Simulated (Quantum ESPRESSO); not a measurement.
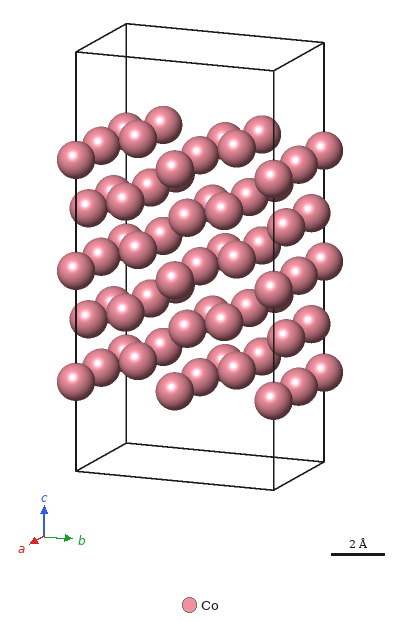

The structure as given in the input (spheres-only view of the 2 × 2 repeat of the cell, with the vacuum cut short, seen slightly off an axis).

**Co: relax calculation**

Co (slab, 10 atoms in the cell), computed with Kohn-Sham DFT of a periodic cell, PBEsol, GBRV 1.5 PBEsol, spin-polarised (Quantum ESPRESSO 7.5).

The run did not end well.

### Input file
```
&CONTROL
  calculation = 'relax'
  prefix = 'pwscf'
  outdir = './tmp'
  pseudo_dir = './pseudo'
  tprnfor = .true.
  disk_io = 'low'
  nstep = 40
  forc_conv_thr = 0.0004
  etot_conv_thr = 1d-05
/
&SYSTEM
  ibrav = 0
  nat = 10
  ntyp = 1
  ecutwfc = 56
  ecutrho = 448
  nbnd = 109
  occupations = 'smearing'
  smearing = 'fd'
  degauss = 0.00367493
  nspin = 2
  starting_magnetization(1) = 0.1176
/
&ELECTRONS
  conv_thr = 2d-09
  electron_maxstep = 120
  mixing_beta = 0.3
/
&IONS
  ion_dynamics = 'bfgs'
/
ATOMIC_SPECIES
Co    58.9332 co_pbesol_v1.2.uspp.F.UPF
CELL_PARAMETERS angstrom
   2.5070000000    0.0000000000    0.0000000000
   0.0000000000    4.0690000000    0.0000000000
   0.0000000000    0.0000000000   21.4082113116
ATOMIC_POSITIONS crystal
Co     0.0000000000    0.0000000000    0.2802662919
Co     0.5000000000    0.5000000000    0.3140714777
Co     0.5000000000    0.0000000000    0.3816818495
Co     0.0000000000    0.5000000000    0.4154870353
Co     0.0000000000    0.0000000000    0.4830974071
Co     0.5000000000    0.5000000000    0.5169025929
Co     0.5000000000    0.0000000000    0.5845129647
Co     0.0000000000    0.5000000000    0.6183181505
Co     0.0000000000    0.0000000000    0.6859285223
Co     0.5000000000    0.5000000000    0.7197337081
K_POINTS automatic
9 5 1 0 0 0
```

Run as:
```bash
OMP_NUM_THREADS=1 mpirun -n 8 pw.x -nk 2 -in pw.in > pw.out
```

### The program's output
```
This program is part of the open-source Quantum ESPRESSO suite
     for quantum simulation of materials; please cite
         "P. Giannozzi et al., J. Phys.:Condens. Matter 21 395502 (2009);
         "P. Giannozzi et al., J. Phys.:Condens. Matter 29 465901 (2017);
         "P. Giannozzi et al., J. Chem. Phys. 152 154105 (2020);
          URL
     in publications or presentations arising from this work. More details at

     Message from routine setup:
     using ibrav=0 with symmetry is DISCOURAGED, use correct ibrav instead

     K-points division:     npool     =       2
     Subspace diagonalization in iterative solution of the eigenvalue problem:
     a serial algorithm will be used

     --------------------
     sticks:   dense  smooth     PW     G-vecs:    dense   smooth      PW
     Min         324     164     47                58958    20875    3363
     Max         325     165     48                58960    20883    3372
     Sum        1297     659    191               235837    83511   13471

     Using Slab Decomposition

     bravais-lattice index     =            0
     lattice parameter (alat)  =       4.7375  a.u.
     unit-cell volume          =    1473.7337 (a.u.)^3
     number of atoms/cell      =           10
     number of atomic types    =            1
     number of electrons       =       170.00
     number of Kohn-Sham states=          109
     kinetic-energy cutoff     =      56.0000  Ry
     charge density cutoff     =     448.0000  Ry
     scf convergence threshold =      2.0E-09
     mixing beta               =       0.3000
     number of iterations used =            8  plain     mixing
     energy convergence thresh.=      1.0E-05
     force convergence thresh. =      4.0E-04
     Exchange-correlation= SLA  PW   PSX  PSC
                           (   1   4  10   8   0   0   0)
     nstep                     =           40

     celldm(1)=   4.737543  celldm(2)=   0.000000  celldm(3)=   0.000000
     celldm(4)=   0.000000  celldm(5)=   0.000000  celldm(6)=   0.000000

     crystal axes: (cart. coord. in units of alat)
               a(1) = (   1.000000   0.000000   0.000000 )
               a(2) = (   0.000000   1.623055   0.000000 )
               a(3) = (   0.000000   0.000000   8.539374 )

     reciprocal axes: (cart. coord. in units 2 pi/alat)
               b(1) = (  1.000000  0.000000  0.000000 )
               b(2) = (  0.000000  0.616122  0.000000 )
               b(3) = (  0.000000  0.000000  0.117105 )

     PseudoPot. # 1 for Co read from file:
     co_pbesol_v1.2.uspp.F.UPF
     Pseudo is Ultrasoft + core correction, Zval = 17.0
     Generated by new atomic code, or converted to UPF format
     Using radial grid of  863 points,  6 beta functions with:
                l(1) =   0
                l(2) =   0
                l(3) =   1
                l(4) =   1
                l(5) =   2
                l(6) =   2
     Q(r) pseudized with  8 coefficients,  rinner =    1.200   1.200   1.200
                                                       1.200   1.200

     atomic species   valence    mass     pseudopotential
     Co               17.00    58.93320     Co( 1.00)

     Starting magnetic structure
     atomic species   magnetization
     Co              0.118

      8 Sym. Ops., with inversion, found ( 4 have fractional translation)

   Cartesian axes

     site n.     atom                  positions (alat units)
         1        Co     tau(   1) = (   0.0000000   0.0000000   2.3932988  )
         2        Co     tau(   2) = (   0.5000000   0.8115277   2.6819739  )
         3        Co     tau(   3) = (   0.5000000   0.0000000   3.2593242  )
         4        Co     tau(   4) = (   0.0000000   0.8115277   3.5479993  )
         5        Co     tau(   5) = (   0.0000000   0.0000000   4.1253496  )
         6        Co     tau(   6) = (   0.5000000   0.8115277   4.4140247  )
         7        Co     tau(   7) = (   0.5000000   0.0000000   4.9913750  )
         8        Co     tau(   8) = (   0.0000000   0.8115277   5.2800501  )
         9        Co     tau(   9) = (   0.0000000   0.0000000   5.8574004  )
        10        Co     tau(  10) = (   0.5000000   0.8115277   6.1460755  )

     number of k points=    15  Fermi-Dirac smearing, width (Ry)=  0.0037
                       cart. coord. in units 2pi/alat
        k(    1) = (   0.0000000   0.0000000   0.0000000), wk =   0.0222222
        k(    2) = (   0.0000000   0.1232244   0.0000000), wk =   0.0444444
        k(    3) = (   0.0000000   0.2464488   0.0000000), wk =   0.0444444
        k(    4) = (   0.1111111   0.0000000   0.0000000), wk =   0.0444444
        k(    5) = (   0.1111111   0.1232244   0.0000000), wk =   0.0888889
        k(    6) = (   0.1111111   0.2464488   0.0000000), wk =   0.0888889
        k(    7) = (   0.2222222   0.0000000   0.0000000), wk =   0.0444444
        k(    8) = (   0.2222222   0.1232244   0.0000000), wk =   0.0888889
        k(    9) = (   0.2222222   0.2464488   0.0000000), wk =   0.0888889
        k(   10) = (   0.3333333   0.0000000   0.0000000), wk =   0.0444444
        k(   11) = (   0.3333333   0.1232244   0.0000000), wk =   0.0888889
        k(   12) = (   0.3333333   0.2464488   0.0000000), wk =   0.0888889
        k(   13) = (   0.4444444   0.0000000   0.0000000), wk =   0.0444444
        k(   14) = (   0.4444444   0.1232244   0.0000000), wk =   0.0888889
        k(   15) = (   0.4444444   0.2464488   0.0000000), wk =   0.0888889

     Dense  grid:   235837 G-vectors     FFT dimensions: (  32,  54, 288)

     Smooth grid:    83511 G-vectors     FFT dimensions: (  24,  40, 200)

     Check: negative core charge=   -0.000022
     Generating pointlists ...
     new r_m :   0.4108 (alat units)  1.9463 (a.u.) for type    1

     Initial potential from superposition of free atoms

     starting charge     159.9999, renormalised to     170.0000

     negative rho (up, down):  5.138E-05 4.056E-05
     Starting wfcs are  130 randomized atomic wfcs

     Self-consistent Calculation

     iteration #  1     ecut=    56.00 Ry     beta= 0.30
     Davidson diagonalization with overlap
     ethr =  1.00E-02,  avg # of iterations =  7.6

     total energy              =   -2868.56134495 Ry
     estimated scf accuracy    <     281.63090122 Ry

     total magnetization       =     6.40 Bohr mag/cell
     absolute magnetization    =     6.98 Bohr mag/cell

     iteration #  2     ecut=    56.00 Ry     beta= 0.30
     Davidson diagonalization with overlap
     ethr =  1.00E-02,  avg # of iterations =  9.8

     total energy              =   -2913.49082975 Ry
     estimated scf accuracy    <    1330.25880613 Ry

     total magnetization       =     0.54 Bohr mag/cell
     absolute magnetization    =     0.82 Bohr mag/cell

     iteration #  3     ecut=    56.00 Ry     beta= 0.30
     Davidson diagonalization with overlap
     ethr =  1.00E-02,  avg # of iterations =  8.0

     total energy              =   -2964.93980798 Ry
     estimated scf accuracy    <     445.21397592 Ry

     total magnetization       =     4.14 Bohr mag/cell
     absolute magnetization    =     4.48 Bohr mag/cell

     iteration #  4     ecut=    56.00 Ry     beta= 0.30
     Davidson diagonalization with overlap
     ethr =  1.00E-02,  avg # of iterations =  4.6

     total energy              =   -2984.94038685 Ry
     estimated scf accuracy    <     139.78638764 Ry

     total magnetization       =     2.59 Bohr mag/cell
     absolute magnetization    =     3.27 Bohr mag/cell

     iteration #  5     ecut=    56.00 Ry     beta= 0.30
     Davidson diagonalization with overlap
     ethr =  1.00E-02,  avg # of iterations =  2.1

     total energy              =   -2991.42348594 Ry
     estimated scf accuracy    <     187.85220739 Ry

     total magnetization       =     5.57 Bohr mag/cell
     absolute magnetization    =     6.09 Bohr mag/cell

     iteration #  6     ecut=    56.00 Ry     beta= 0.30
     Davidson diagonalization with overlap
     ethr =  1.00E-02,  avg # of iterations =  1.0

     total energy              =   -2988.17756881 Ry
     estimated scf accuracy    <     101.51822869 Ry

     total magnetization       =    11.79 Bohr mag/cell
     absolute magnetization    =    12.33 Bohr mag/cell

     iteration #  7     ecut=    56.00 Ry     beta= 0.30
     Davidson diagonalization with overlap
     ethr =  1.00E-02,  avg # of iterations =  1.0

     total energy              =   -2981.58439307 Ry
     estimated scf accuracy    <     176.05079454 Ry

     total magnetization       =     3.20 Bohr mag/cell
     absolute magnetization    =     3.85 Bohr mag/cell

     iteration #  8     ecut=    56.00 Ry     beta= 0.30
     Davidson diagonalization with overlap
     ethr =  1.00E-02,  avg # of iterations =  1.9

     total energy              =   -2984.80300993 Ry
     estimated scf accuracy    <      49.18124773 Ry

     total magnetization       =     7.25 Bohr mag/cell
     absolute magnetization    =     7.97 Bohr mag/cell

     iteration #  9     ecut=    56.00 Ry     beta= 0.30
     Davidson diagonalization with overlap
     ethr =  1.00E-02,  avg # of iterations =  1.1

     total energy              =   -2982.75455251 Ry
     estimated scf accuracy    <      68.08746455 Ry

     total magnetization       =     7.11 Bohr mag/cell
     absolute magnetization    =     7.78 Bohr mag/cell

     iteration # 10     ecut=    56.00 Ry     beta= 0.30
     Davidson diagonalization with overlap
     ethr =  1.00E-02,  avg # of iterations =  1.0

     total energy              =   -2981.86536551 Ry
     estimated scf accuracy    <      21.22138356 Ry

     total magnetization       =    10.38 Bohr mag/cell
     absolute magnetization    =    10.93 Bohr mag/cell

[... 100 further cycles ...]
     iteration #111     ecut=    56.00 Ry     beta= 0.30
     Davidson diagonalization with overlap
     ethr =  4.79E-08,  avg # of iterations =  2.7

     negative rho (up, down):  1.069E-04 9.040E-05

     total energy              =   -2982.29485845 Ry
     estimated scf accuracy    <       0.00037522 Ry

     total magnetization       =     5.18 Bohr mag/cell
     absolute magnetization    =    14.53 Bohr mag/cell

     iteration #112     ecut=    56.00 Ry     beta= 0.30
     Davidson diagonalization with overlap
     ethr =  4.79E-08,  avg # of iterations =  5.1

     negative rho (up, down):  1.078E-04 9.064E-05

     total energy              =   -2982.29801435 Ry
     estimated scf accuracy    <       0.01095096 Ry

     total magnetization       =     6.16 Bohr mag/cell
     absolute magnetization    =    13.73 Bohr mag/cell

     iteration #113     ecut=    56.00 Ry     beta= 0.30
     Davidson diagonalization with overlap
     ethr =  4.79E-08,  avg # of iterations =  4.0

     negative rho (up, down):  1.084E-04 9.105E-05

     total energy              =   -2982.30053416 Ry
     estimated scf accuracy    <       0.00197378 Ry

     total magnetization       =     5.57 Bohr mag/cell
     absolute magnetization    =    14.22 Bohr mag/cell

     iteration #114     ecut=    56.00 Ry     beta= 0.30
     Davidson diagonalization with overlap
     ethr =  4.79E-08,  avg # of iterations =  2.2

     negative rho (up, down):  1.084E-04 9.081E-05

     total energy              =   -2982.30074072 Ry
     estimated scf accuracy    <       0.00126012 Ry

     total magnetization       =     5.44 Bohr mag/cell
     absolute magnetization    =    14.32 Bohr mag/cell

     iteration #115     ecut=    56.00 Ry     beta= 0.30
     Davidson diagonalization with overlap
     ethr =  4.79E-08,  avg # of iterations =  1.2

     negative rho (up, down):  1.072E-04 8.887E-05

     total energy              =   -2982.29743904 Ry
     estimated scf accuracy    <       0.00151684 Ry

     total magnetization       =     5.49 Bohr mag/cell
     absolute magnetization    =    14.28 Bohr mag/cell

     iteration #116     ecut=    56.00 Ry     beta= 0.30
     Davidson diagonalization with overlap
     ethr =  4.79E-08,  avg # of iterations =  4.1

     negative rho (up, down):  1.076E-04 8.889E-05

     total energy              =   -2982.29858014 Ry
     estimated scf accuracy    <       0.02000352 Ry

     total magnetization       =     6.43 Bohr mag/cell
     absolute magnetization    =    13.55 Bohr mag/cell

     iteration #117     ecut=    56.00 Ry     beta= 0.30
     Davidson diagonalization with overlap
     ethr =  4.79E-08,  avg # of iterations =  3.9

     negative rho (up, down):  1.069E-04 8.770E-05

     total energy              =   -2982.30125294 Ry
     estimated scf accuracy    <       0.00441193 Ry

     total magnetization       =     5.82 Bohr mag/cell
     absolute magnetization    =    14.02 Bohr mag/cell

     iteration #118     ecut=    56.00 Ry     beta= 0.30
     Davidson diagonalization with overlap
     ethr =  4.79E-08,  avg # of iterations =  3.8

     negative rho (up, down):  1.093E-04 9.077E-05

     total energy              =   -2982.27665473 Ry
     estimated scf accuracy    <       0.01962884 Ry

     total magnetization       =     6.41 Bohr mag/cell
     absolute magnetization    =    13.55 Bohr mag/cell

     iteration #119     ecut=    56.00 Ry     beta= 0.30
     Davidson diagonalization with overlap
     ethr =  4.79E-08,  avg # of iterations =  5.1

     negative rho (up, down):  1.077E-04 9.047E-05

     total energy              =   -2982.29901924 Ry
     estimated scf accuracy    <       0.00022424 Ry

     total magnetization       =     4.84 Bohr mag/cell
     absolute magnetization    =    14.79 Bohr mag/cell

     iteration #120     ecut=    56.00 Ry     beta= 0.30
     Davidson diagonalization with overlap
     ethr =  4.79E-08,  avg # of iterations =  3.4

     negative rho (up, down):  1.072E-04 9.093E-05

     total energy              =   -2982.29823792 Ry
     estimated scf accuracy    <       0.00023633 Ry

     total magnetization       =     4.60 Bohr mag/cell
     absolute magnetization    =    14.96 Bohr mag/cell

     End of self-consistent calculation

     convergence NOT achieved after 120 iterations: stopping

=------------------------------------------------------------------------------=
   JOB DONE.
=------------------------------------------------------------------------------=
```

### Outcome

```tsv
quantity	value
outcome	not converged
electrons treated	170
free energy	−40576.2346 eV
Fermi energy	6.735 eV
gap on the k-point mesh	none (metallic)
net moment of the cell	4.60 μB
integrated absolute moment	14.96 μB
hardware	8 threads of AMD EPYC 7571, 64 GiB of memory available, shared host
wall time	51 min (CPU time 6.7 h)
peak memory	1.9 GiB
```

### Diagnosis

The run did not converge. Its last values are not results. Notes on the run: negative rho.
